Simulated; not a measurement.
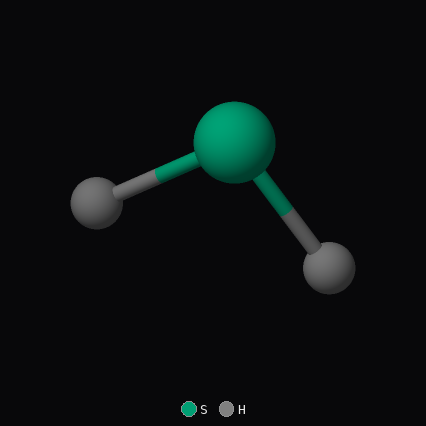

Ball-and-stick drawing of a structure.

> Count the atoms of each element.

H2S, 3 atoms: 2 hydrogen and 1 sulfur.

> How many bonds of each kind are drawn?

2 S–H. Sticks follow a distance rule.

The parts below concern this one geometry. Atoms keep their numbers from picture to picture. Computed geometry: PBE0-D4/def2-TZVP optimisation.

Shape

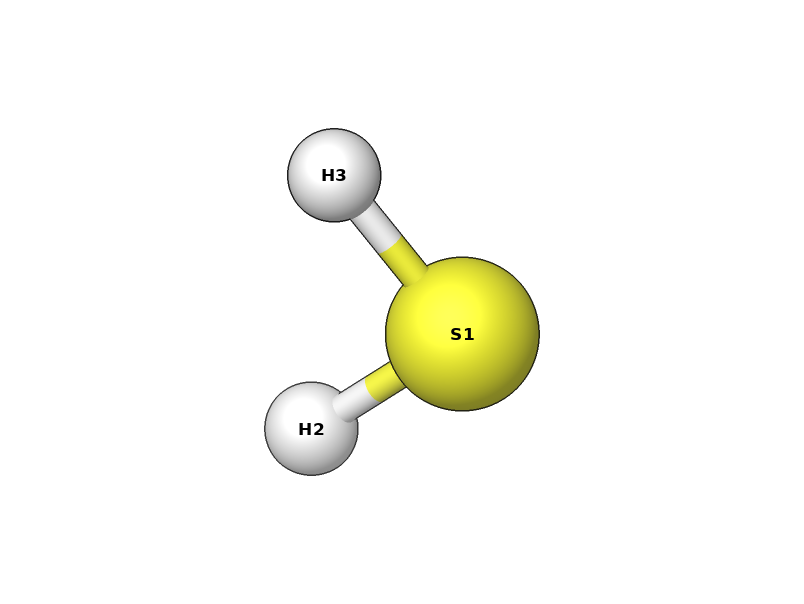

What are the angles H2–S1–H3?

```tsv
angle	degrees
H2–S1–H3	92.3
```

Charges

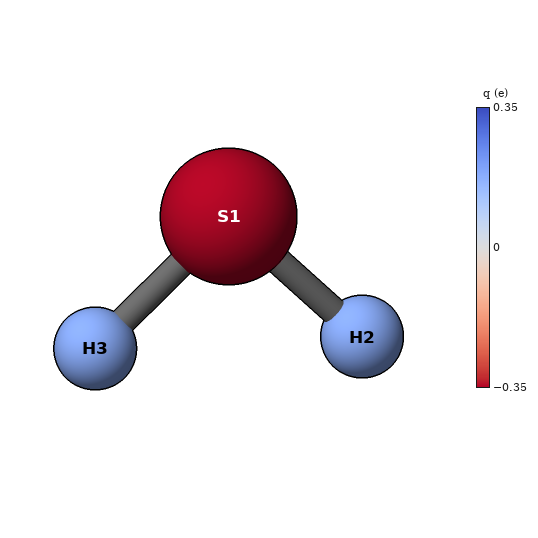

Atoms are coloured by their Mulliken charges. Properties computed with RKS PBE0-D4/def2-TZVP.

Give the Mulliken charges atom by atom.

```json
{"atom": "S1", "value (e)": "−0.35"}
{"atom": "H2", "value (e)": "0.17"}
{"atom": "H3", "value (e)": "0.17"}
```

Dipole moment

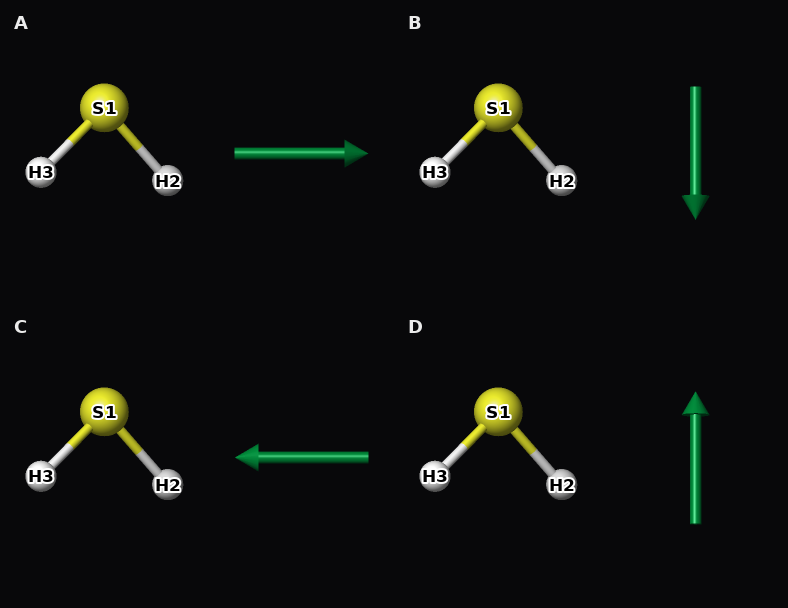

The same molecule four times, each with an arrow. Properties computed with RKS PBE0-D4/def2-TZVP.

> Which arrow points along the dipole moment, from the negative to the positive end?

B. The dipole moment is 1.16 D; it points from the side of S1 to the side of H2, H3 (the outermost atoms at the two ends).

Vibrations

Harmonic vibrations computed with RKS PBE0-D4/def2-TZVP at a stationary point of the same level.

> List the wavenumbers.

3 modes: 1209, 2724, 2739 cm⁻¹.

Mulliken values depend strongly on the basis set and can even reverse the polarity of a bond.

Wall times with 3 atoms in the input: PBE0-D4/def2-TZVP relaxation, 0.55 s; PBE0-D4/def2-TZVP vibrational analysis, 1.2 s. They ran on 4 threads of Arm Neoverse V2. Launch command: `dft run in.yaml --threads 4 --pin off --events-out ev --progress --plain --max-ram 9574MiB`. This isn't a like-for-like benchmark. The hosts were shared, and the program was a development build.
